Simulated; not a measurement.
**Si3N4 (P6_3/m): how G0W0 depends on its starting point**

Aim: G0W0 for Si3N4 (P6_3/m) on several starting functionals, at one mesh, band count and screening cutoff.

Program: an electronic-structure code. Level of theory: G0W0 on several functionals, plane waves, PAW. Results are calculated unless marked as measured.

## 1. The structure

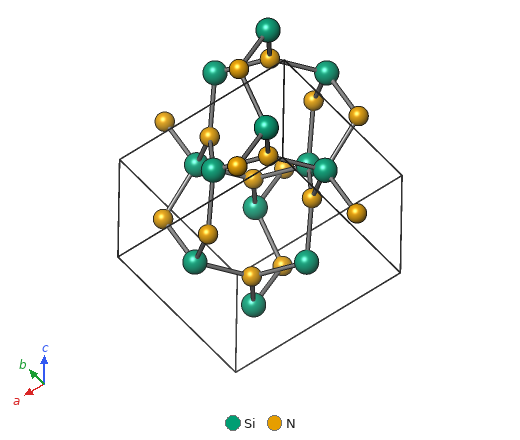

Start, viewed from a free direction; silicon teal, nitrogen orange. 1×1×2 cells are drawn.

Coordinates:

```xyz
14
Lattice="7.6044 0.0000 0.0000 -3.8022 6.5856 0.0000 0.0000 0.0000 2.9063" Properties=species:S:1:pos:R:3 pbc="T T T"
Si    5.1801    1.1496    0.7266
Si    1.5945    5.0609    2.1797
Si    4.0188    3.9113    0.7266
Si   -1.3779    5.4360    2.1797
Si    2.2077    1.5247    0.7266
Si   -0.2166    2.6743    2.1797
N    -1.0237    2.1748    0.7266
N     5.2091    0.2009    2.1797
N     2.4306    4.6116    0.7266
N     4.8259    4.4108    2.1797
N    -1.4069    6.3847    0.7266
N     1.3716    1.9740    2.1797
N     3.8022    2.1952    0.7266
N     0.0000    4.3904    2.1797
```

The cell and positions come from the Crystallography Open Database and are kept as given unless a step says otherwise.

## 2. G0W0 on LDA

G0W0 replaces the xc potential by the self-energy, built once from these orbitals. Only a window of levels is corrected, while the sums run over the empty bands that the input names. This step takes PAW set soft_1 files.

This step: G0W0 on LDA, plane waves, PAW; PAW set soft_1.

File input.yaml:

```yaml
crystal:
  lattice:
    - [7.6044, 0.0, 0.0]
    - [-3.8022, 6.5856035805, 0.0]
    - [0.0, 0.0, 2.9063]
  atoms:
    - { symbol: Si, position: [0.768477, 0.174557, 0.25] }
    - { symbol: Si, position: [0.59392, 0.768477, 0.75] }
    - { symbol: Si, position: [0.825443, 0.59392, 0.25] }
    - { symbol: Si, position: [0.231523, 0.825443, 0.75] }
    - { symbol: Si, position: [0.40608, 0.231523, 0.25] }
    - { symbol: Si, position: [0.174557, 0.40608, 0.75] }
    - { symbol: "N", position: [0.0305, 0.33024, 0.25] }
    - { symbol: "N", position: [0.70026, 0.0305, 0.75] }
    - { symbol: "N", position: [0.66976, 0.70026, 0.25] }
    - { symbol: "N", position: [0.9695, 0.66976, 0.75] }
    - { symbol: "N", position: [0.29974, 0.9695, 0.25] }
    - { symbol: "N", position: [0.33024, 0.29974, 0.75] }
    - { symbol: "N", position: [0.6666666667, 0.3333333333, 0.25] }
    - { symbol: "N", position: [0.3333333333, 0.6666666667, 0.75] }
kpoints:
  mp_grid: { grid: [3, 3, 4] }
hamiltonian:
  xc: lda
  pseudopotentials: { kind: paw, paw: { folder: soft_1 }, xc_functional: pbe }
scf:
  occupations: { method: fixed }
gw:
  n_empty_bands: 330
  ecut_chi: 100
  qp_bands: [v4, c4]
  qp_kpoints: band_edges
  screening: { model: contour_deformation }
```

The run is started by

```console
$ dft run input.yaml --threads 3 --pin off --max-ram 92160MiB --backend cuda --events-out ev --progress --plain --runs-dir out --devices 1 --max-vram 13GiB
```

Numbers of over 12 decimals in the logs are rounded to 6 here.

The log of the run:

```text
GPUs: using 1 of 1 available (devices: 1).
Engine: dft, x86_64-unknown-linux-gnu
Pseudopotentials: kind: paw
Pseudopotential: Si, paw, valence charge 4, recommended cutoff 420 eV (normal), soft_1/Si.paw
Pseudopotential: N, paw, valence charge 5, recommended cutoff 420 eV (normal), soft_1/N.paw
Functional definition: SPW92
  exchange = slater_x
  correlation = pw_c
device memory: the entry about to start is reckoned to put 2.4 GiB on a device that reports 16.7 GiB free (of which the cap on the GPU budget leaves the run 13.0 GiB)
GPU FFT provider: cuFFT
GPU libraries: cuBLAS 13.8.2, cuFFT 12.4.0, cuSOLVER 12.3.4
Crystal: 14 atoms, lattice volume = 145.546 Å³
Basis set: ecut = 420 eV, 2823 PW (Γ)
Bands: 46, of which v1, the nominal top of the filled ones, is band 32 counted from 1 (31 counted from 0)
Symmetry: 12 space group operations
Space group: P63/m (ITA 176), of the structure as read, at distance tolerance 5.3e-5 Å
k-points: 9 of 36
Non-local potential: Si, projectors of the file, l = 0: 2, l = 1: 2, l = 2: 1
Non-local potential: N, projectors of the file, l = 0: 2, l = 1: 2, l = 2: 1
PAW form: soft (Blöchl's): semilocal exchange-correlation on the pseudo side does not see the compensation charge
PAW frozen core: Si, regenerated for the run's functional, and the local potential with it (the file was generated under x = pbe(κ = 0.804, μ = 0.219515), c = pbe(β = 0.066725))
PAW frozen core: N, regenerated for the run's functional, and the local potential with it (the file was generated under x = pbe(κ = 0.804, μ = 0.219515), c = pbe(β = 0.066725))
PAW one-centre angular grid: Si, 110 points (default); XC on 64 Gauss nodes
PAW one-centre angular grid: N, 110 points (default); XC on 64 Gauss nodes
Initial density: superposition of atomic densities (chi_scale 0.1, normalization cell, long waves kept (reshape's long-wave potential 0.02 eV rms))
Initial wavefunctions: pseudopotential atomic-orbital guess
GPU buffer pool allocated for 58320 grid points (all kernels)
GPU transforms: local potential and band sums: pruned to the plane-wave sphere, on 54×54×20
Functional: x = slater, c = lda
SCF iter   1: F=—  HF=-6672.184962 eV  |F-HF|=—  |Δ(HF+E_count)|=         —  Δρ=1.53e-1  dr2=3.52e1  ethr=3.10e-3  ⟨swp⟩=5.0  Hψ=1636  notcnv=0  defer=99
preconditioner: auto → Resta (q_TF=auto, 2.379 Å⁻¹)  ε∞=3.5  [insulator: Δε(μ)=6.123 eV  Ē_g=15.451 eV  n_scr=32 (ndim 8)  ℏωp=24.6 eV  f_vac=0.009  ε∞_Penn≈3.5]
SCF iter   2: F=—  HF=-6661.237277 eV  |F-HF|=—  |Δ(HF+E_count)|=    1.09e1  Δρ=4.85e-2  dr2=1.91e0  ethr=3.10e-3  ⟨swp⟩=3.7  Hψ=1106  notcnv=0  defer=95
SCF iter   3: F=—  HF=-6660.772481 eV  |F-HF|=—  |Δ(HF+E_count)|=   4.65e-1  Δρ=2.38e-2  dr2=4.68e-1  ethr=2.98e-3  ⟨swp⟩=1.0  Hψ=444  notcnv=0  defer=83
SCF iter   4: F=—  HF=-6660.645549 eV  |F-HF|=—  |Δ(HF+E_count)|=   1.27e-1  Δρ=1.94e-3  dr2=5.88e-3  ethr=7.31e-4  ⟨swp⟩=3.0  Hψ=633  notcnv=0  defer=104
SCF iter   5: F=—  HF=-6660.646473 eV  |F-HF|=—  |Δ(HF+E_count)|=   9.24e-4  Δρ=1.34e-3  dr2=2.61e-3  ethr=9.19e-6  ⟨swp⟩=2.3  Hψ=649  notcnv=0  defer=106
SCF iter   6: F=—  HF=-6660.645971 eV  |F-HF|=—  |Δ(HF+E_count)|=   5.02e-4  Δρ=3.03e-4  dr2=1.31e-4  ethr=4.08e-6  ⟨swp⟩=2.0  Hψ=619  notcnv=0  defer=104
SCF iter   7: F=—  HF=-6660.645977 eV  |F-HF|=—  |Δ(HF+E_count)|=   5.86e-6  Δρ=6.42e-5  dr2=1.06e-5  ethr=2.05e-7  ⟨swp⟩=2.0  Hψ=584  notcnv=0  defer=96
SCF iter   8: F=—  HF=-6660.645983 eV  |F-HF|=—  |Δ(HF+E_count)|=   6.51e-6  Δρ=1.12e-5  dr2=2.44e-7  ethr=1.65e-8  ⟨swp⟩=2.3  Hψ=567  notcnv=0  defer=82
SCF iter   9: F=-6660.645983 eV  HF=-6660.645983 eV  |F-HF|=2.00e-11  |Δ(HF+E_count)|=   1.21e-7  Δρ=1.34e-6  dr2=3.14e-9  ethr=1.56e-10  ⟨swp⟩=15.1  Hψ=2154  notcnv=0
SCF 1 converged in 9 iterations: F = -6660.645983 eV  dr2 = 3.14e-9
  greatest PAW one-centre occupation: 0.786 electrons in one spin orbital (limit 2), on the N atom at site 13 (counted from 0), in its partial waves of l = 0
device memory: the entry about to start is reckoned to put 3.0 GiB on a device that reports 14.9 GiB free (of which the cap on the GPU budget leaves the run 13.0 GiB)
NSCF: frozen V_eff on 9 k-points
the band table was solved once the SCF had ended and its energy, with any forces and stress, was formed, with the checks that follow a solve (1760 applications of the Hamiltonian). They found nothing against the state; the energy, forces and stress were not computed again (output.eigenvalues in the input reference)
device memory: the entry about to start is reckoned to put 4.5 GiB on a device that reports 14.5 GiB free (of which the cap on the GPU budget leaves the run 13.0 GiB)
NSCF: frozen V_eff on 9 k-points
G₀W₀ screening: q 1/9
[... further progress lines ...]
device memory: the entry about to start is reckoned to put 0.6 GiB on a device that reports 18.3 GiB free (of which the cap on the GPU budget leaves the run 13.0 GiB)
NSCF: frozen V_eff on 1 k-points
device memory: the entry about to start is reckoned to put 0.6 GiB on a device that reports 18.2 GiB free (of which the cap on the GPU budget leaves the run 13.0 GiB)
NSCF: frozen V_eff on 1 k-points
SCF converged after 9 iterations
Free energy (F): -6660.645983 eV
Harris-Foulkes:  -6660.645983 eV  (|F-HF|=2.00e-11)
Internal energy: -6660.645983 eV  (E = F + TS)
E sigma→0 (E₀):  -6660.645983 eV
Fermi energy:    7.946227 eV
--- Per-component energies (eV) ---
  E_band       = 47.759018
  E_kinetic    = 1330.593014
  E_local      = -2036.731242  (includes V_loc(G=0)·N_el)
  E_nonlocal   = 422.631324
  E_hartree    = 712.039272
  E_xc         = -819.082815
  E_vxc        = -904.542720  (∫ρ·V_xc dr)
  E_paw        = -3866.296640  (= ΣΔE_a)
  E_vpaw       = -188.276540  (= ΣTr[D̂ρ^β])
  E_aug_tail   = 0.007133  (compensation charges beyond the density's cutoff)
  E_ewald      = -2404.952369
  E_core_change = 1.146337  (= ΣΔE_core)
  E_smearing   = -0.000000  (= −TS)
  E_closure    = -0.000000  (closes the sum)
  Σ components = -6660.645983   (vs F -6660.645983, Δ=0.00e0)
--- Band table (eV; the first three rows and the last of 9) ---
  k-point 0: bands = [... 28 lower, 6.7074, 7.5491, 7.6204, 7.8203, 12.1670, 12.6144, 12.7718, 12.7718, ... 10 higher]
  k-point 1: bands = [... 28 lower, 6.4082, 6.6703, 6.6703, 7.9462, 13.5526, 13.5526, 14.3076, 14.5812, ... 10 higher]
  k-point 2: bands = [... 28 lower, 6.3660, 6.3660, 6.6418, 6.6418, 12.5630, 12.5630, 12.5630, 12.5630, ... 10 higher]
  k-point 8: bands = [... 28 lower, 6.5859, 6.5859, 6.8854, 6.8854, 12.8934, 12.8934, 13.6698, 13.6698, ... 10 higher]
--- G₀W₀: contour deformation, 6 samples at zero and on the imaginary axis and 1 off it, 36 q-points, 330 empty bands' worth ---
  eigenvalues of the whole cell's RPA ε∞ on this k-mesh (on a slab, of 1 + 4πα/V) = 4.1200, 4.1200, 4.4074; static W/v taken at q = 0 is 0.232917
  bands read: the sum over 362 bands ends inside a degenerate multiplet in 1 slot, whose members it reads at an even weight; the widest, k=7: bands 362 to 363 (counted from 1) at 1/2 each
  gw.qp_kpoints: band_edges: 8 of 9 stored k-points solved, in 1 pass; an edge of the gap read off the rows below is read off those points alone
    valence top: of the k-points left out ik 7 came nearest to being solved in a further pass, in band 32 (counted from 1, as in the quasiparticle table): it holds the edge there only if its correction is more favourable than any solved in that band by at least 0.799 eV; those differ by 0.175 eV
    conduction bottom: of the k-points left out ik 7 came nearest to being solved in a further pass, in band 33 (counted from 1, as in the quasiparticle table): it holds the edge there only if its correction is more favourable than any solved in that band by at least 0.838 eV; those differ by 0.153 eV
    ik  band        ε_KS         Σx   Σc(E_QP)       V_xc       Z   E_QP_lin       E_QP  E_QP is
     0    29      6.7074   -21.5003     3.3209   -17.5730  0.7936     6.0979     6.1009  root
     0    30      7.5491   -21.5734     3.4328   -17.5564  0.7897     6.9621     6.9649  root
     0    31      7.6204   -21.6959     3.3036   -17.8339  0.7906     7.0595     7.0620  root
     0    32      7.8203   -21.8229     3.4336   -17.8356  0.7903     7.2641     7.2666  root
     0    33     12.1670    -7.2054    -4.5053   -12.9420  0.8321    13.4089    13.3983  root
     0    34     12.6144    -7.8296    -4.1000   -12.9065  0.8319    13.5975    13.5911  root
     0    35     12.7718    -8.2044    -4.5220   -14.0185  0.8249    14.0761    14.0639  root
     0    36     12.7718    -8.2044    -4.5220   -14.0185  0.8249    14.0761    14.0639  root
     1    29      6.4082   -21.1371     3.4839   -16.9736  0.7884     5.7243     5.7286  root
     1    30      6.6703   -21.4318     3.3826   -17.4198  0.7916     6.0375     6.0408  root
     1    31      6.6703   -21.4318     3.3826   -17.4198  0.7916     6.0375     6.0408  root
     1    32      7.9462   -21.8110     3.2870   -18.0058  0.7922     7.4259     7.4280  root
     1    33     13.5526    -7.6544    -4.6147   -13.5245  0.8244    14.8201    14.8081  root
     1    34     13.5526    -7.6544    -4.6147   -13.5245  0.8244    14.8201    14.8081  root
     1    35     14.3076    -5.6429    -4.0940   -10.6635  0.8354    15.2407    15.2342  root
     1    36     14.5812    -8.0167    -4.6848   -14.0797  0.8161    15.9759    15.9594  root
     2    29      6.3660   -20.9128     3.5068   -16.6953  0.7867     5.6505     5.6553  root
     2    30      6.3660   -20.9128     3.5068   -16.6953  0.7867     5.6505     5.6553  root
     2    31      6.6418   -20.6623     3.3867   -16.5820  0.7898     5.9438     5.9482  root
     2    32      6.6418   -20.6623     3.3867   -16.5820  0.7898     5.9438     5.9482  root
     2    33     12.5630    -7.2314    -4.3372   -12.6981  0.8319    13.7011    13.6926  root
     2    34     12.5630    -7.2314    -4.3372   -12.6981  0.8319    13.7011    13.6926  root
     2    35     12.5630    -7.2314    -4.3372   -12.6981  0.8319    13.7011    13.6926  root
     2    36     12.5630    -7.2314    -4.3372   -12.6981  0.8319    13.7011    13.6926  root
[...]
8    29      6.5859   -21.0758     3.4360   -16.9632  0.7898     5.9053     5.9093  root
     8    30      6.5859   -21.0758     3.4360   -16.9632  0.7898     5.9053     5.9093  root
     8    31      6.8854   -21.1304     3.3944   -17.0858  0.7895     6.2316     6.2353  root
     8    32      6.8854   -21.1304     3.3944   -17.0858  0.7895     6.2316     6.2353  root
     8    33     12.8934    -7.9648    -4.4739   -13.6672  0.8270    14.1327    14.1220  root
     8    34     12.8934    -7.9648    -4.4739   -13.6672  0.8270    14.1327    14.1220  root
     8    35     13.6698    -6.8645    -4.4411   -12.4636  0.8290    14.8377    14.8278  root
     8    36     13.6698    -6.8645    -4.4411   -12.4636  0.8290    14.8377    14.8278  root
```

The job ended after 30 s (1 × NVIDIA H100 80GB HBM3 (shared by 6 runs) with 3 threads of AMD EPYC 7R13 (Zen 3), shared host; peak memory 1.4 GiB; 45 s of CPU time).

Numbers from this step:

- bands summed: 362
- RPA ε∞ on this mesh (eigenvalues): 4.120, 4.120, 4.407
- plane waves in the screening matrix: 341
- q-points in the mesh: 36
- G0W0 gap on the mesh: 5.970 eV
- k of the valence top: 0, 0, 0.25
- k of the conduction bottom: 0, 0, 0
- starting gap on the mesh: 4.221 eV
- Z at the valence top: 0.7922
- Z at the conduction bottom: 0.8321
- least direct G0W0 gap on the computed points: 6.132 eV

The gap on the mesh goes from 4.22 eV to 5.97 eV, a correction of +1.75 eV. Between the two edge states, bare exchange in place of the xc potential would open the gap by 9.54 eV, and correlation takes back 7.79 eV.

## 3. G0W0 on PBEsol

The same correction from a different start measures what one shot leaves open.

This step: G0W0 on PBEsol, plane waves, PAW; PAW set soft_1.

input.yaml, as its differences from that of step 2:

```diff
@@ -23,3 +23,3 @@
 hamiltonian:
-  xc: lda
+  xc: pbesol
   pseudopotentials: { kind: paw, paw: { folder: soft_1 }, xc_functional: pbe }
```

The log of the run:

```text
GPUs: using 1 of 1 available (devices: 1).
[...]
GPU FFT provider: cuFFT
GPU libraries: cuBLAS 13.8.2, cuFFT 12.4.0, cuSOLVER 12.3.4
Crystal: 14 atoms, lattice volume = 145.546 Å³
Basis set: ecut = 420 eV, 2823 PW (Γ)
Bands: 46, of which v1, the nominal top of the filled ones, is band 32 counted from 1 (31 counted from 0)
Symmetry: 12 space group operations
[...]
k-points: 9 of 36
[...]
GPU buffer pool allocated for 58320 grid points (all kernels)
[...]
SCF iter   1: F=—  HF=-6784.513092 eV  |F-HF|=—  |Δ(HF+E_count)|=         —  Δρ=1.49e-1  dr2=3.38e1  ethr=3.10e-3  ⟨swp⟩=5.0  Hψ=1635  notcnv=0  defer=101
[...]
SCF iter   9: F=-6773.756794 eV  HF=-6773.756794 eV  |F-HF|=1.93e-8  |Δ(HF+E_count)|=   1.90e-6  Δρ=2.73e-6  dr2=1.13e-8  ethr=1.56e-10  ⟨swp⟩=16.0  Hψ=2430  notcnv=0
SCF 1 converged in 9 iterations: F = -6773.756794 eV  dr2 = 1.13e-8
[...]
NSCF: frozen V_eff on 9 k-points
[...]
G₀W₀ screening: q 1/9
[... further progress lines ...]
[...]
SCF converged after 9 iterations
Free energy (F): -6773.756794 eV
[...]
Internal energy: -6773.756794 eV  (E = F + TS)
E sigma→0 (E₀):  -6773.756794 eV
Fermi energy:    8.135424 eV
[...]
--- Band table (eV; the first three rows and the last of 9) ---
  k-point 0: bands = [... 28 lower, 6.9027, 7.7401, 7.8037, 8.0105, 12.3938, 12.8274, 12.9893, 12.9893, ... 10 higher]
  k-point 1: bands = [... 28 lower, 6.6008, 6.8636, 6.8636, 8.1354, 13.7717, 13.7717, 14.6201, 14.8167, ... 10 higher]
  k-point 2: bands = [... 28 lower, 6.5518, 6.5518, 6.8336, 6.8336, 12.7766, 12.7766, 12.7766, 12.7766, ... 10 higher]
  k-point 8: bands = [... 28 lower, 6.7792, 6.7792, 7.0721, 7.0721, 13.1079, 13.1079, 13.9010, 13.9010, ... 10 higher]
[...]
0    29      6.9027   -21.4822     3.3572   -17.3445  0.7946     6.1172     6.1222  root
     0    30      7.7401   -21.5531     3.4713   -17.3300  0.7904     6.9836     6.9884  root
     0    31      7.8037   -21.6709     3.3405   -17.6064  0.7916     7.0755     7.0797  root
     0    32      8.0105   -21.7994     3.4712   -17.6061  0.7911     7.2842     7.2885  root
     0    33     12.3938    -7.1664    -4.4552   -12.6696  0.8328    13.4493    13.4418  root
     0    34     12.8274    -8.2923    -4.0979   -13.2401  0.8306    13.6820    13.6772  root
     0    35     12.9893    -8.1652    -4.4676   -13.7477  0.8257    14.1130    14.1042  root
     0    36     12.9893    -8.1652    -4.4676   -13.7477  0.8257    14.1130    14.1042  root
[...]
8    33     13.1079    -7.9351    -4.4249   -13.4163  0.8277    14.1720    14.1642  root
     8    34     13.1079    -7.9351    -4.4249   -13.4163  0.8277    14.1720    14.1642  root
     8    35     13.9010    -6.8886    -4.4023   -12.2700  0.8293    14.8870    14.8801  root
     8    36     13.9010    -6.8886    -4.4023   -12.2700  0.8293    14.8870    14.8801  root
```

Wall time 15 s (1 × NVIDIA H100 80GB HBM3 (shared by 6 runs) with 3 threads); peak memory 1.4 GiB; 21 s of CPU time.

Numbers from this step:

```
bands summed                                 : 362
RPA ε∞ on this mesh (eigenvalues)            : 4.111, 4.111, 4.402
plane waves in the screening matrix          : 341
q-points in the mesh                         : 36
G0W0 gap on the mesh                         : 5.995 eV
k of the valence top                         : 0, 0, 0.25
k of the conduction bottom                   : 0, 0, 0
starting gap on the mesh                     : 4.258 eV
Z at the valence top                         : 0.7931
Z at the conduction bottom                   : 0.8328
least direct G0W0 gap on the computed points : 6.153 eV
```

Against the run with 3×3×4 mesh, 330 empty bands, screening to 100 eV, PAW set soft_1 files on LDA, the gap moves by +0.02 eV, while the start moved by +0.04 eV.

## 4. G0W0 on PBE

This step: G0W0 on PBE, plane waves, PAW; PAW set soft_1.

input.yaml, as its differences from that of step 3:

```diff
@@ -23,4 +23,4 @@
 hamiltonian:
-  xc: pbesol
-  pseudopotentials: { kind: paw, paw: { folder: soft_1 }, xc_functional: pbe }
+  xc: pbe
+  pseudopotentials: { kind: paw, paw: { folder: soft_1 } }
 scf:
```

The log of the run:

```text
GPUs: using 1 of 1 available (devices: 1).
[...]
GPU FFT provider: cuFFT
GPU libraries: cuBLAS 13.8.2, cuFFT 12.4.0, cuSOLVER 12.3.4
Crystal: 14 atoms, lattice volume = 145.546 Å³
Basis set: ecut = 420 eV, 2823 PW (Γ)
Bands: 46, of which v1, the nominal top of the filled ones, is band 32 counted from 1 (31 counted from 0)
Symmetry: 12 space group operations
[...]
k-points: 9 of 36
[...]
0    36     13.1921    -8.1400    -4.4319   -13.5837  0.8272    14.2111    14.2039  root
[...]
8    33     13.3302    -7.9342    -4.3906   -13.2611  0.8291    14.2725    14.2666  root
     8    34     13.3302    -7.9342    -4.3906   -13.2611  0.8291    14.2725    14.2666  root
     8    35     14.1461    -6.9042    -4.3728   -12.1180  0.8305    14.9920    14.9870  root
     8    36     14.1461    -6.9042    -4.3728   -12.1180  0.8305    14.9920    14.9870  root
[key lines of the parts left out:]
SCF converged after 9 iterations
Free energy (F): -6901.721101 eV
Fermi energy:    8.226900 eV
```

Elapsed: 17 s, on 1 × NVIDIA H100 80GB HBM3 (shared by 6 runs) with 3 threads; peak memory 1.3 GiB; 23 s of CPU time.

Numbers from this step:

- bands summed: 362
- RPA ε∞ on this mesh (eigenvalues): 4.022, 4.022, 4.299
- plane waves in the screening matrix: 341
- G0W0 gap on the mesh: 5.982 eV
- k of the valence top: 0, 0, 0.25
- k of the conduction bottom: 0, 0, 0
- starting gap on the mesh: 4.394 eV
- least direct G0W0 gap on the computed points: 6.147 eV

Against the run with 3×3×4 mesh, 330 empty bands, screening to 100 eV, PAW set soft_1 files on PBEsol, the gap moves by −0.013 eV, while the start moved by +0.14 eV.

[end of part 1 of 2]

[Paths, hosts, dates, memory and timing lines, banners, echoed tables and standing remarks are left out of the program output.]

[Logs are printed without paths, hosts, clocks, repeated set-up lines and the standing remarks that a program may print on its own settings, such as how far it seeks lower states.]

[Runs of the session that timed out or met a known fault of the program may be left out.]

[Cells called generated may have been cut or substituted from an entry of the Crystallography Open Database or the Materials Project.]

[Hosts, paths, dates, database ids (printed as entryN), source tags and the programs' standing remarks are cut or masked in the printed files.]
